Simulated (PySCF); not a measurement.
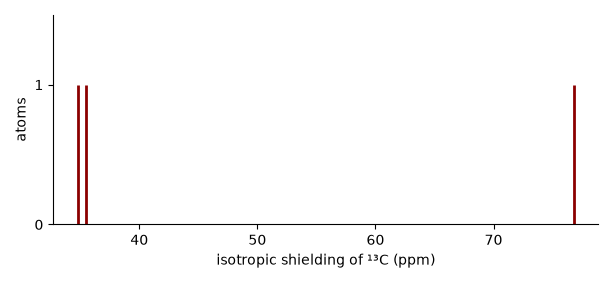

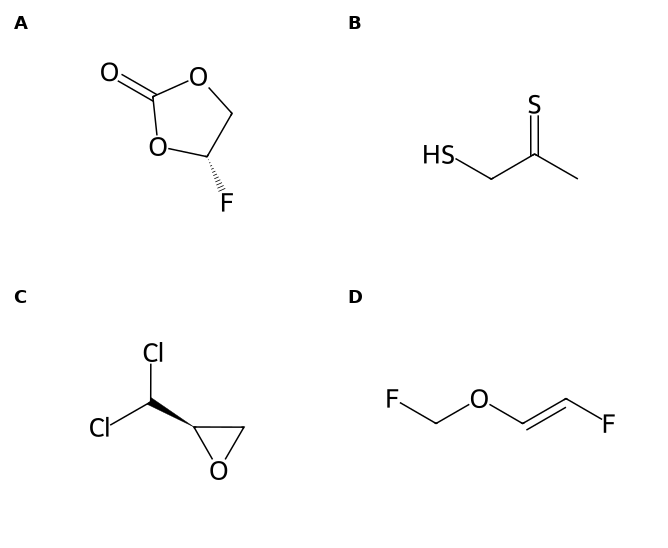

The sticks are computed shieldings of one of the molecules, for one fixed geometry (PBE0-D3(BJ)/def2-SVP) with near-equal lines merged to their mean. Low shielding means a high chemical shift. Method: GIAO CAM-B3LYP/pcSseg-2 NMR shielding, non-relativistic, gas phase (PySCF 2.14.0).

Match the spectrum to a structure.

D, `F/C=C/OCF`. Its 3 C atoms give lines at 34.8, 35.5, 76.8 ppm.

Run times: 4 timed runs behind this (CAM-B3LYP/pcSseg-2 NMR shielding; inputs of 10 to 11 atoms) took 33 to 47 s of wall time each, on one thread (processor not recorded).
